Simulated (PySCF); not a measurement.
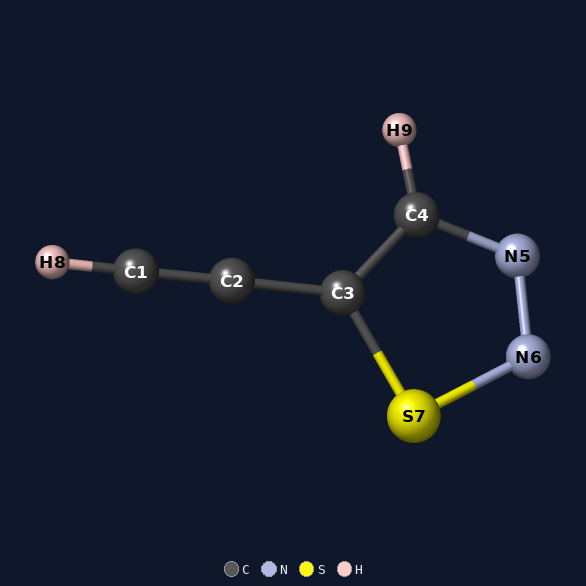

The geometry was computed by an optimisation with GFN2-xTB. No frequency run is at hand to confirm it as a minimum. Level of theory: delta-SCF UKS SCAN, pcX-2 on the ionised atom, pcseg-1 elsewhere, spin-free X2C (PySCF 2.14.0).

Give the core-electron binding energies (to vacuum; p and d levels without spin–orbit splitting) of C1 1s, C2 1s, C3 1s, C4 1s, N5 1s, N6 1s, S7 1s, S7 2p.

| atom | level | binding energy (eV) |
| --- | --- | --- |
| C1 | 1s | 290.7 |
| C2 | 1s | 291.5 |
| C3 | 1s | 292.4 |
| C4 | 1s | 291.7 |
| N5 | 1s | 406.1 |
| N6 | 1s | 406.0 |
| S7 | 1s | 2478.9 |
| S7 | 2p | 171.3 |

Run time: the PySCF run behind this (9 atoms in its input) took 56 s on one thread of Arm Neoverse V1, with a peak memory of 0.58 GiB. The host was shared, so the time is rough.
